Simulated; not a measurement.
**SnSe: density, localisation and related maps**

```
CELL_PARAMETERS angstrom
2.91205 -2.91205 0.00000
2.91205 2.91205 0.00000
0.00000 0.00000 6.05065
ATOMIC_POSITIONS crystal
Sn 0.00000 0.00000 0.00000
Sn 0.50000 0.50000 0.50000
Se 0.50000 0.50000 0.00000
Se 0.00000 0.00000 0.50000
```

Space group I4/mmm; started from the rocksalt prototype, which need not be the ambient phase; changed on purpose from its base cell (epitaxial xy strain -3.0%); computed pressure about 4 GPa in this cell.

Level of theory: DFT, r2SCAN with spin-orbit coupling, plane waves, PAW.

The density is the valence pseudo-density of a PAW calculation; it isn't the true density close to the nuclei.

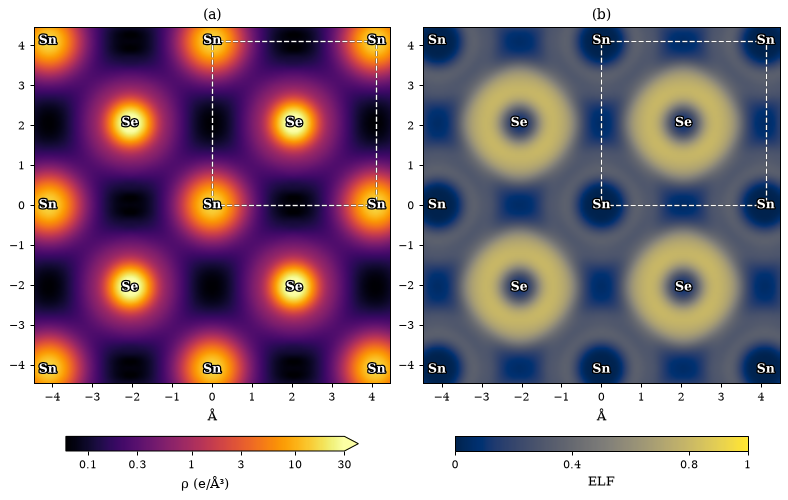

Figure 1. (a) valence charge density (pseudo); (b) electron localisation function on the (001) plane of the conventional cell.

### What does the map show?

- The section cuts through Sn and Se sites.
- Sn–Se (2.91 Å): ρ at the midpoint is about 0.27 e/Å³; the ELF is about 0.45 at the midpoint and 0.30 at its lowest between the atoms.
- Between the atoms the lowest density in this plane is 0.06 e/Å³.

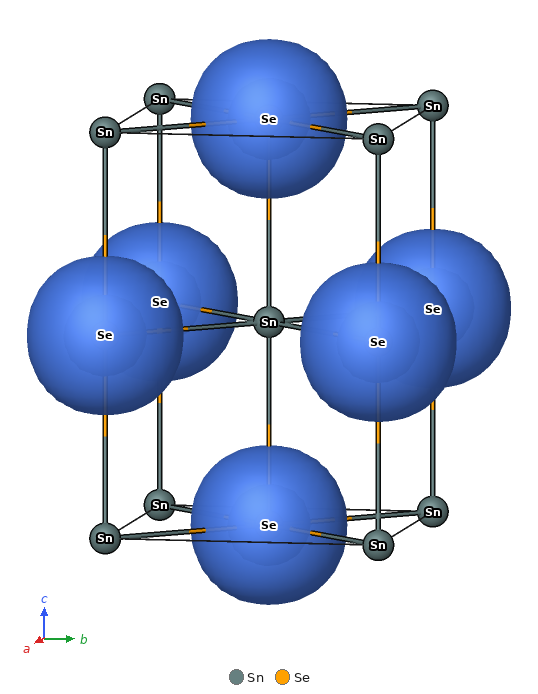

Figure 2. Isosurface of the ELF at 0.7 (blue), seen slightly off an axis. Only the valence region is drawn (cores and ρ < 0.01 e/Å³ removed). Sticks mark near contacts.

### Describe the localisation domains.

The surface consists of two regions wrapped around Se (the valence shell of each), counted in one cell of 4 atoms. Regions shared between cells count once. Along the contacts the grid gives the following. Sn–Se (3.03 Å): the ELF is about 0.40 at the midpoint.

Time and hardware: the run behind this (2 atoms in its input) took 13 s of wall time on one NVIDIA H100 GPU, with 2 threads of AMD EPYC 7R13 (Zen 3). The host was shared, so the time is rough. The program was a development build.
